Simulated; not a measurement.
| atom | x (Å) | y (Å) | z (Å) |
| --- | --- | --- | --- |
| Si | -0.5216 | -0.3910 | -0.0435 |
| N | 0.9075 | 0.2865 | -1.0255 |
| C | 0.7386 | 0.7139 | -2.4121 |
| N | -0.3805 | 0.9961 | 0.8421 |
| C | -0.9935 | 1.5883 | 1.9890 |
| H | 0.6757 | 1.0969 | -0.1800 |
| H | -1.5959 | -0.6080 | -1.0726 |
| Si | 0.0872 | -2.4813 | 0.8600 |
| H | 1.7973 | -0.1755 | -0.8733 |
| H | 0.6937 | -0.1379 | -3.0932 |
| H | -0.1969 | 1.2685 | -2.4924 |
| H | 1.5580 | 1.3680 | -2.7161 |
| H | -1.0247 | 0.9203 | 2.8624 |
| H | -2.0254 | 1.9213 | 1.8070 |
| H | -0.4316 | 2.4763 | 2.3010 |
| H | -0.7132 | -2.7715 | 2.0816 |
| H | 1.5267 | -2.4546 | 1.2554 |
| H | -0.1011 | -3.6164 | -0.0900 |

A transition-state structure; geometry: PBE0-D4/def2-TZVP.

Level of theory: RKS PBE0-D4/def2-TZVPP.

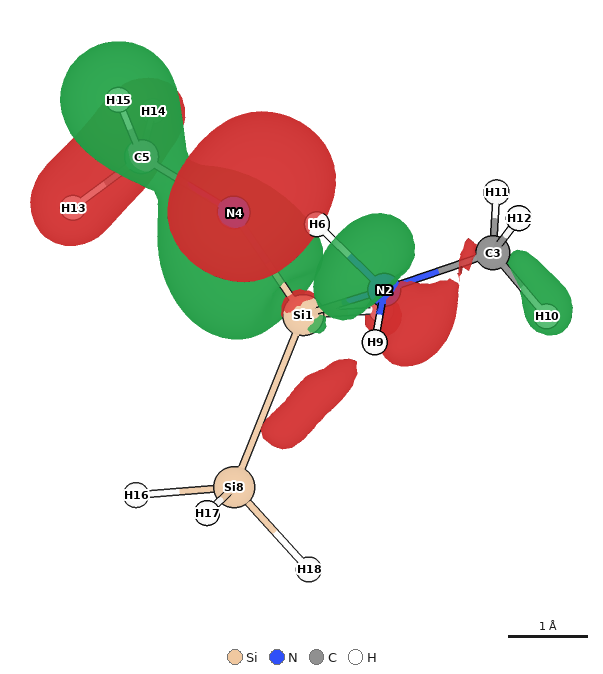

C2H12N2Si2. The HOMO−1 at ±0.1 Å⁻³ᐟ² (green and red are the two phases), seen at a tilt.

What is the character of this orbital?

It lies mainly on N4 (about 45 %), Si1 (about 10 %), C5 (about 10 %) and N2 (about 10 %). Its energy is −6.41 eV.

Timing: the PBE0-D4/def2-TZVPP run behind this (18 atoms in its input) took 9.5 s of wall time on one NVIDIA H100 GPU, with 2 threads of AMD EPYC 7R13. The host and GPU were shared, so the time is rough. The program was a development build.
